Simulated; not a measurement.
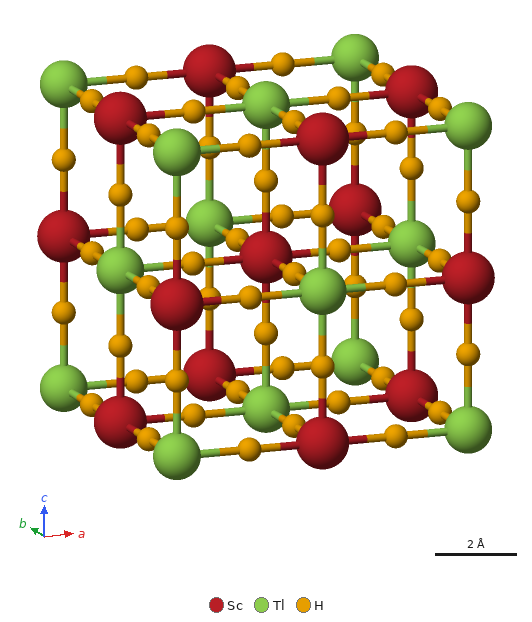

**Figure 1.** The input geometry (ball-and-stick view of the cell 4 times as large as that of the calculation, set on its symmetry axes, seen slightly off an axis). An atom can appear more than once, as a periodic image. Near neighbours in the periodic cell (some may lie outside the picture): Sc has 6 H at 1.96 Å; Tl has 6 H at 1.94 Å; H has 1 Sc at 1.96 Å and 1 Tl at 1.94 Å.

# ScTlH6: band-structure calculation

The run: band-structure calculation of ScTlH6 (Fm-3m, 8 atoms in the cell). Method and program: DFT, r2SCAN+rVV10, plane waves, PAW, no spin polarisation.

The structure was built on a prototype by a generator; it need not be a known phase. The geometry comes from this level: r2scan-rvv10.

**Input file**
```yaml
crystal:
  lattice:
    - [0.0, 3.8993433552, 3.8993433552]
    - [3.8993433552, 0.0, 3.8993433552]
    - [3.8993433552, 3.8993433552, 0.0]
  atoms:
    - { symbol: Sc, position: [0.5, 0.5, 0.5] }
    - { symbol: Tl, position: [0.0, 0.0, 0.0] }
    - { symbol: H, position: [0.7513038868, 0.2486961132, 0.2486961132] }
    - { symbol: H, position: [0.2486961132, 0.7513038868, 0.7513038868] }
    - { symbol: H, position: [0.2486961132, 0.7513038868, 0.2486961132] }
    - { symbol: H, position: [0.7513038868, 0.2486961132, 0.7513038868] }
    - { symbol: H, position: [0.2486961132, 0.2486961132, 0.7513038868] }
    - { symbol: H, position: [0.7513038868, 0.7513038868, 0.2486961132] }
kpoints:
  mp_grid: { grid: [6, 6, 6] }
  band_path:
    path:
      - [0.0, 0.0, 0.0]
      - [0.5, 0.0, 0.5]
      - [0.625, 0.25, 0.625]
      - [0.375, 0.375, 0.75]
      - [0.5, 0.5, 0.5]
      - [0.5, 0.25, 0.75]
    npoints: 1
hamiltonian:
  xc: r2scan
  dispersion: rvv10
scf:
  occupations: { method: fermi_dirac, width: 0.03 }
  n_extra_bands: 6
output:
  forces: true
  stress: true
  eigenvalues: true
  write_density: true
  write_potential: true
  elf: true
  volumetric_format: npy
```

Run as:
```bash
dft run input.yaml --threads 4 --pin off --max-ram 4608MiB --backend cpu --events-out ev --progress --plain --runs-dir out
```

**The program's output**
```
scf.n_extra_bands = 6 over 15 filled bands (N_el = 30.0): the run solves 21 bands
Engine: dft, aarch64-unknown-linux-gnu
Pseudopotentials: kind: paw
Pseudopotential: Sc, paw, valence charge 11, recommended cutoff 500 eV (meta_gga), Sc.paw
Pseudopotential: Tl, paw, valence charge 13, recommended cutoff 500 eV (meta_gga), Tl.paw
Pseudopotential: H, paw, valence charge 1, recommended cutoff 500 eV (meta_gga), H.paw
Functional definition: r2SCAN+rVV10
  parameter k0 = 0.174
  parameter k1 = 0.065
  parameter a1 = 4.9479
  exchange = r2scan_x(k0 = k0, k1 = k1, a1 = a1)
  correlation = r2scan_c + rvv10(11.95, 0.0093)
Crystal: 8 atoms, lattice volume = 118.578 Å³
Basis set: ecut = 500 eV, 2975 PW (Γ), exchange–correlation on 180×180×180 points (64 copies of the dense FFT grid, shifted against one another)
Bands: 21, of which v1, the nominal top of the filled ones, is band 15 counted from 1 (14 counted from 0)
Symmetry: 48 space group operations
Space group: Fm-3m (ITA 225), of the structure as read, at distance tolerance 4.9e-5 Å
k-points: 16 of 216
Non-local potential: Sc, projectors of the file, l = 0: 3, l = 1: 2, l = 2: 3, l = 3: 1
Non-local potential: Tl, projectors of the file, l = 0: 2, l = 1: 2, l = 2: 2, l = 3: 1
Non-local potential: H, projectors of the file, l = 0: 2, l = 1: 1
PAW form: soft (Blöchl's): semilocal exchange-correlation on the pseudo side does not see the compensation charge
rVV10 density: all electrons in the spheres
PAW frozen core: Sc, regenerated for the run's functional (the file was generated under x = pbe(κ = 0.804, μ = 0.2195149727645171), c = pbe(β = 0.06672455060314922))
PAW frozen core: Tl, regenerated for the run's functional (the file was generated under x = pbe(κ = 0.804, μ = 0.2195149727645171), c = pbe(β = 0.06672455060314922))
PAW one-centre angular grid: Sc, 590 points (default); XC on 160 Gauss nodes
PAW one-centre angular grid: Tl, 590 points (default); XC on 160 Gauss nodes
PAW one-centre angular grid: H, 302 points (default); XC on 160 Gauss nodes
Initial density: superposition of atomic densities (neutral atoms: chi_scale 0, normalization atom), corrected by the library's trained network
Initial wavefunctions: pseudopotential atomic-orbital guess
Functional: x = r2scan, c = r2scan + rvv10(b = 11.95, C = 0.0093); τ floored in thin density (d = 2e-4 eV/Å³)
SCF iter   1: F=—  HF=-13688.569987 eV  |F-HF|=—  |Δ(HF+E_count)|=         —  Δρ=9.98e-3  dr2=1.30e-1  dr2_τ=5.24e-2  ethr=1.77e-3  ⟨swp⟩=6.1  Hψ=1663  notcnv=0
preconditioner: auto → none  [insulator: Δε(μ)=1.159 eV  Ē_g=10.474 eV  σ=0.030 eV  W_gap=1.00  n_scr=14 (ndim 8)  ℏωp=16.0 eV  f_vac=0.134  D(μ)=0.00/eV (n_scr^D=0)  ε∞_Penn≈3.3]
SCF iter   2: F=—  HF=-13688.508245 eV  |F-HF|=—  |Δ(HF+E_count)|=   6.17e-2  Δρ=4.07e-3  dr2=3.92e-2  dr2_τ=4.28e-3  ethr=4.33e-4  ⟨swp⟩=2.9  Hψ=794  notcnv=0  defer=28
SCF iter   3: F=—  HF=-13688.500404 eV  |F-HF|=—  |Δ(HF+E_count)|=   7.84e-3  Δρ=2.12e-3  dr2=3.85e-3  dr2_τ=1.47e-4  ethr=1.31e-4  ⟨swp⟩=2.2  Hψ=471  notcnv=0  defer=28
SCF iter   4: F=—  HF=-13688.501768 eV  |F-HF|=—  |Δ(HF+E_count)|=   1.36e-3  Δρ=5.00e-4  dr2=1.72e-4  dr2_τ=2.35e-5  ethr=1.28e-5  ⟨swp⟩=2.2  Hψ=478  notcnv=0  defer=28
SCF iter   5: F=—  HF=-13688.501893 eV  |F-HF|=—  |Δ(HF+E_count)|=   1.25e-4  Δρ=1.18e-4  dr2=6.87e-6  dr2_τ=1.23e-6  ethr=5.75e-7  ⟨swp⟩=2.1  Hψ=479  notcnv=0  defer=28
SCF iter   6: F=—  HF=-13688.501953 eV  |F-HF|=—  |Δ(HF+E_count)|=   6.04e-5  Δρ=2.38e-5  dr2=3.49e-7  dr2_τ=5.40e-8  ethr=2.29e-8  ⟨swp⟩=2.0  Hψ=476  notcnv=0  defer=28
SCF iter   7: F=-13688.501954 eV  HF=-13688.501954 eV  |F-HF|=3.32e-9  |Δ(HF+E_count)|=   5.54e-7  Δρ=2.16e-6  dr2=2.34e-9  dr2_τ=4.21e-10  ethr=3.33e-10  ⟨swp⟩=14.4  Hψ=2397  notcnv=0
SCF 1 converged in 7 iterations: F = -13688.501954 eV  dr2 = 2.34e-9
  greatest PAW one-centre occupation: 0.998 electrons in one spin orbital (limit 2), on the Sc atom at site 0 (counted from 0), in its partial waves of l = 0
NSCF: frozen V_eff on 6 k-points
SCF converged after 7 iterations
Free energy (F): -13688.501954 eV
Harris-Foulkes:  -13688.501954 eV  (|F-HF|=3.32e-9)
Internal energy: -13688.501954 eV  (E = F + TS)
E sigma→0 (E₀):  -13688.501954 eV
Fermi energy:    2.300994 eV
--- Per-component energies (eV) ---
  E_band       = -370.859352
  E_kinetic    = 680.605903
  E_local      = -2622.730229  (includes V_loc(G=0)·N_el)
  E_nonlocal   = 405.919696
  E_hartree    = 963.021127
  E_xc         = -363.771042
  E_vxc        = -366.880652  (∫ρ·V_xc dr)
  E_paw        = -11167.653593  (= ΣΔE_a)
  E_vpaw       = -418.298293  (= ΣTr[D̂ρ^β])
  E_aug_tail   = -0.001547  (compensation charges beyond the density's cutoff)
  E_vtau       = 24.483288  (kinetic-family band-sum trace: ∫τ·v_τ [+ j·A + Jᵃ·Aᵃ] dr)
  E_ewald      = -1584.693539
  E_core_change = 0.801269  (= ΣΔE_core)
  E_smearing   = -0.000000  (= −TS)
  E_closure    = 0.000000  (closes the sum)
  Σ components = -13688.501954   (vs F -13688.501954, Δ=0.00e0)
--- Forces (eV/Å), atoms counted from 1 ---
  atom   1  Sc     0.00000000    -0.00000000     0.00000000
  atom   2  Tl     0.00000000     0.00000000     0.00000000
  atom   3  H      0.00553375    -0.00000000    -0.00000000
  atom   4  H     -0.00553375     0.00000000     0.00000000
  atom   5  H      0.00000000     0.00553375     0.00000000
  atom   6  H     -0.00000000    -0.00553375     0.00000000
  atom   7  H      0.00000000     0.00000000     0.00553375
  atom   8  H     -0.00000000     0.00000000    -0.00553375
  max |Σ_I F_I| component: 8.67e-19 eV/Å
--- Stress (GPa, compression-positive) ---
        0.021872      -0.000000       0.000000
        0.000000       0.021872      -0.000000
       -0.000000      -0.000000       0.021872
  P = ⅓ Tr σ = 0.0219 GPa (0.219 kbar)
--- Band table (eV; the first three rows and the last of 16) ---
  k-point 0: bands = ["-49.5179", "-27.1276", "-27.1276", "-27.1276", "-9.5355", "-9.5355", "-9.0485", "-9.0485", "-9.0485", "-6.1303", "-0.7066", "-0.7066", "-0.7066", "0.4886", "0.4886", "2.8641", "4.3354", "4.3354", "4.3354", "8.1671", "8.1671"]
  k-point 1: bands = ["-49.5179", "-27.1278", "-27.1277", "-27.1277", "-9.5334", "-9.5334", "-9.0479", "-9.0472", "-9.0472", "-6.0018", "-1.2994", "-0.9464", "-0.9464", "0.8261", "0.8261", "3.5117", "4.3570", "4.3973", "4.3973", "7.0042", "7.0042"]
  k-point 2: bands = ["-49.5179", "-27.1282", "-27.1277", "-27.1277", "-9.5292", "-9.5292", "-9.0470", "-9.0447", "-9.0447", "-5.6866", "-2.2609", "-1.2626", "-1.2626", "1.3687", "1.3687", "4.2305", "4.5072", "4.5072", "4.6424", "6.1102", "6.1102"]
  k-point 15: bands = ["-49.5179", "-27.1282", "-27.1280", "-27.1280", "-9.5528", "-9.5270", "-9.0484", "-9.0421", "-9.0390", "-5.4634", "-1.8640", "-1.4514", "-1.2180", "-0.0136", "1.0508", "3.6364", "4.2255", "4.6046", "4.7650", "6.6653", "8.3126"]
```

**File rho_z.tsv**
```
# z_ang	rho[e/angstrom^3]
# format = dft-planar-average/11
# lattice	0.000000000	3.899343355	3.899343355
# lattice	3.899343355	0.000000000	3.899343355
# lattice	3.899343355	3.899343355	0.000000000
# sites	8
# site	21	3.899343355	3.899343355	3.899343355
# site	81	0.000000000	0.000000000	0.000000000
# site	1	1.939503073	3.899343355	3.899343355
# site	1	5.859183637	3.899343355	3.899343355
# site	1	3.899343355	1.939503073	3.899343355
# site	1	3.899343355	5.859183637	3.899343355
# site	1	3.899343355	3.899343355	1.939503073
# site	1	3.899343355	3.899343355	5.859183637
0.000000	4.104360e-1
0.122545	4.008535e-1
0.245089	3.745136e-1
0.367634	3.373695e-1
0.490178	2.964546e-1
0.612723	2.579919e-1
0.735267	2.266300e-1
0.857812	2.052446e-1
0.980356	1.945003e-1
1.102901	1.926556e-1
1.225445	1.951603e-1
1.347990	1.948509e-1
1.470534	1.866510e-1
1.593079	1.729623e-1
1.715624	1.615333e-1
1.838168	1.597603e-1
1.960713	1.724781e-1
2.083257	2.008625e-1
2.205802	2.409134e-1
2.328346	2.843425e-1
2.450891	3.221097e-1
2.573435	3.482639e-1
2.695980	3.611316e-1
2.818524	3.611316e-1
2.941069	3.482639e-1
3.063613	3.221097e-1
3.186158	2.843425e-1
3.308703	2.409134e-1
3.431247	2.008625e-1
3.553792	1.724781e-1
3.676336	1.597603e-1
3.798881	1.615333e-1
3.921425	1.729623e-1
4.043970	1.866510e-1
4.166514	1.948509e-1
4.289059	1.951603e-1
4.411603	1.926556e-1
4.534148	1.945003e-1
4.656692	2.052446e-1
4.779237	2.266300e-1
4.901782	2.579919e-1
5.024326	2.964546e-1
5.146871	3.373695e-1
5.269415	3.745136e-1
5.391960	4.008535e-1
```

**File v_z.tsv**
```
# z_ang	v_es[eV]	v_tot[eV]
# format = dft-planar-average/11
# xc	r2scan
# density_cutoff_ev	2500
# datasets	Sc=:simpson_from_first_knot:soft:shift=0	Tl=:simpson_from_first_knot:soft:shift=0	H=:simpson_from_first_knot:soft
# lattice	0.000000000	3.899343355	3.899343355
# lattice	3.899343355	0.000000000	3.899343355
# lattice	3.899343355	3.899343355	0.000000000
# sites	8
# site	21	3.899343355	3.899343355	3.899343355
# site	81	0.000000000	0.000000000	0.000000000
# site	1	1.939503073	3.899343355	3.899343355
# site	1	5.859183637	3.899343355	3.899343355
# site	1	3.899343355	1.939503073	3.899343355
# site	1	3.899343355	5.859183637	3.899343355
# site	1	3.899343355	3.899343355	1.939503073
# site	1	3.899343355	3.899343355	5.859183637
0.000000	8.047250e-1	-7.188312e0
0.122545	8.447264e-1	-7.211249e0
0.245089	9.660257e-1	-7.212355e0
0.367634	1.175783e0	-7.086544e0
0.490178	1.475634e0	-6.831345e0
0.612723	1.855523e0	-6.470310e0
0.735267	2.300893e0	-6.022491e0
0.857812	2.711476e0	-5.631256e0
0.980356	2.823123e0	-5.554071e0
1.102901	2.677419e0	-5.724396e0
1.225445	2.425528e0	-5.970207e0
1.347990	2.250657e0	-6.095004e0
1.470534	2.370356e0	-5.875214e0
1.593079	2.710159e0	-5.355219e0
1.715624	3.079992e0	-4.809621e0
1.838168	3.307145e0	-4.484042e0
1.960713	3.156014e0	-4.548140e0
2.083257	2.731495e0	-4.885277e0
2.205802	2.208749e0	-5.312278e0
2.328346	1.640497e0	-5.741641e0
2.450891	1.116862e0	-6.069466e0
2.573435	7.143101e-1	-6.206151e0
2.695980	4.965150e-1	-6.203073e0
2.818524	4.965150e-1	-6.203073e0
2.941069	7.143101e-1	-6.206151e0
3.063613	1.116862e0	-6.069466e0
3.186158	1.640497e0	-5.741641e0
3.308703	2.208749e0	-5.312278e0
3.431247	2.731495e0	-4.885277e0
3.553792	3.156014e0	-4.548140e0
3.676336	3.307145e0	-4.484042e0
3.798881	3.079992e0	-4.809621e0
3.921425	2.710159e0	-5.355219e0
4.043970	2.370356e0	-5.875214e0
4.166514	2.250657e0	-6.095004e0
4.289059	2.425528e0	-5.970207e0
4.411603	2.677419e0	-5.724396e0
4.534148	2.823123e0	-5.554071e0
4.656692	2.711476e0	-5.631256e0
4.779237	2.300893e0	-6.022491e0
4.901782	1.855523e0	-6.470310e0
5.024326	1.475634e0	-6.831345e0
5.146871	1.175783e0	-7.086544e0
5.269415	9.660257e-1	-7.212355e0
5.391960	8.447264e-1	-7.211249e0
```

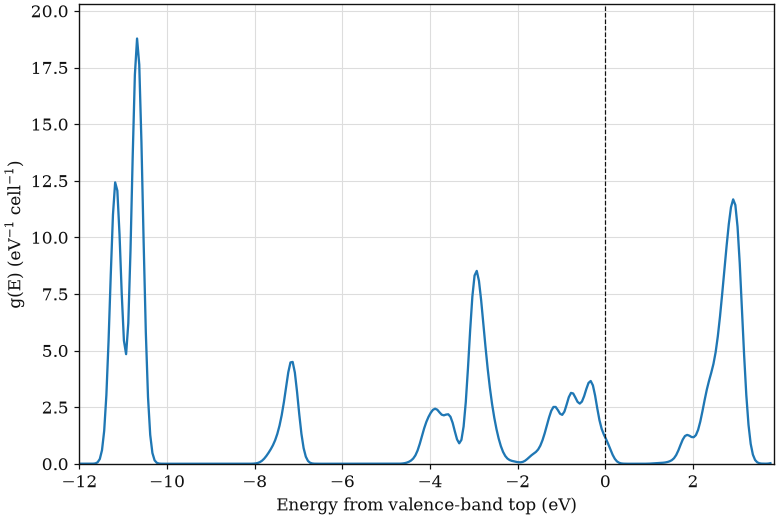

**Figure 2.** Density of states (the curve is built from the levels of the k mesh with Gaussians 0.3 eV wide, which also blur the band edges), with energies from the valence-band top. There is a gap of 1.23 eV on the k-point mesh. Small ripples come from the finite k-point mesh.

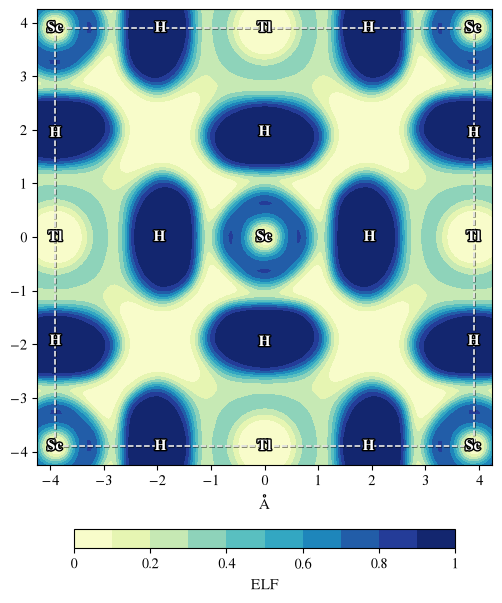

**Figure 3.** ELF on the (001) plane of the conventional cell. Tl–H (1.94 Å): the ELF climbs to about 1 towards the hydrogen, as it does in any bond to H. Sc–H (1.96 Å): the ELF climbs to about 1 towards the hydrogen. The strong features right at Sc lie inside the PAW spheres (semicore, d or f shells) and say nothing about bonding. Core electrons are frozen (PAW), so the fields are smoothed inside the atomic spheres.

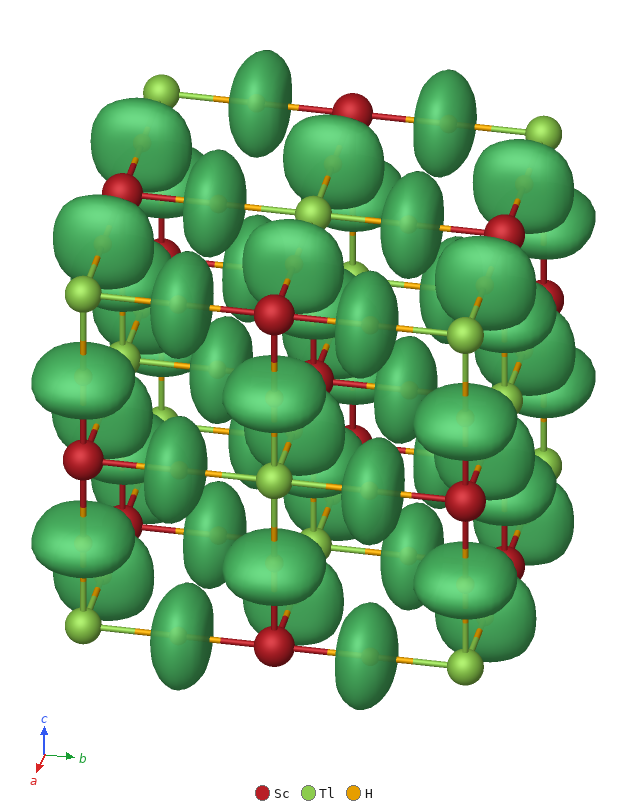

**Figure 4.** Isosurface of the ELF at 0.75 (green), seen at an oblique angle. Core shells and regions of very low density are left out. Sticks mark near contacts. The outline is the cell set on symmetry axes. Along the contacts the grid gives the following. Tl–H (1.94 Å): the ELF climbs to about 1 towards the hydrogen. Sc–H (1.96 Å): the ELF climbs to about 1 towards the hydrogen.

**Results in brief**

| quantity | value |
| --- | --- |
| outcome | converged |
| space group (tolerance 0.01 Å) | Fm-3m (225) |
| electrons treated | 30 |
| free energy | −13688.5020 eV |
| Fermi energy | 2.301 eV |
| gap on the k-point mesh | 1.23 eV |
| pressure | 0.02 GPa |
| largest force (length of the vector) | 0.006 eV/Å |
| hardware | 4 threads of Arm Neoverse V1, 112 GiB of memory available, shared host |
| wall time | 6.4 s (CPU time 21 s) |
| peak memory | 0.82 GiB |

**Remarks**

Spin–orbit coupling is left out, which matters for Tl.
